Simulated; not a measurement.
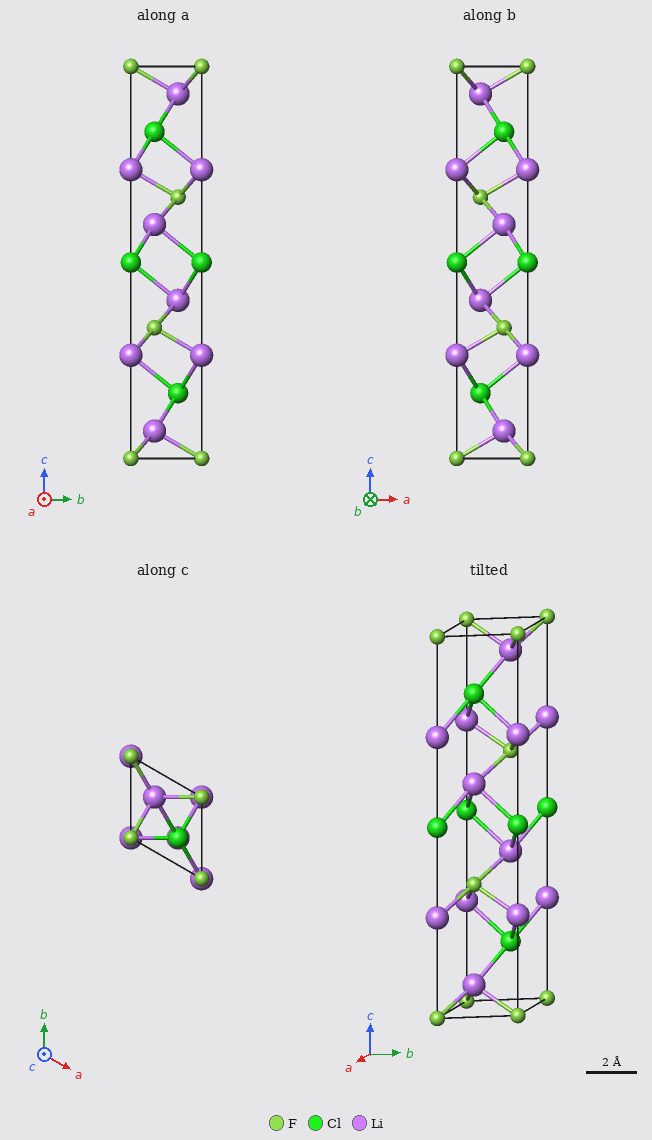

Shown here is a ball-and-stick view of the crystal, taken along the a axis, along the b axis, along the c axis and slightly off an axis. The conventional unit cell is outlined; an atom on or near a face, edge or corner is repeated at each equivalent position.

Lattice parameters: a = 3.2876 Å, b = 3.2876 Å, c = 15.7913 Å, α = 90.000°, β = 90.000°, γ = 120.000°.

Transcribe the picture into a CIF with its space group and independent sites, with free fractional coordinates to two decimals.

Answer.
```cif
data_structure
_symmetry_space_group_name_H-M 'R -3 m :H'
_symmetry_Int_Tables_number 166
_cell_length_a 3.2876
_cell_length_b 3.2876
_cell_length_c 15.7913
_cell_angle_alpha 90.000
_cell_angle_beta 90.000
_cell_angle_gamma 120.000
_cell_volume 147.81
loop_
_atom_site_label
_atom_site_type_symbol
_atom_site_symmetry_multiplicity
_atom_site_Wyckoff_symbol
_atom_site_fract_x
_atom_site_fract_y
_atom_site_fract_z
_atom_site_occupancy
F1 F 3 a 0.00 0.00 0.00 1
Cl1 Cl 3 b 0.3333 0.6667 0.1667 1
Li1 Li 6 c 0.00 0.00 0.26 1
```

Starting structure: a structure type filled with these elements by a generator (whether the compound takes this form wasn't checked). Earlier steps of the study may have refined or changed the cell and positions. A calculation with the program used it as input.
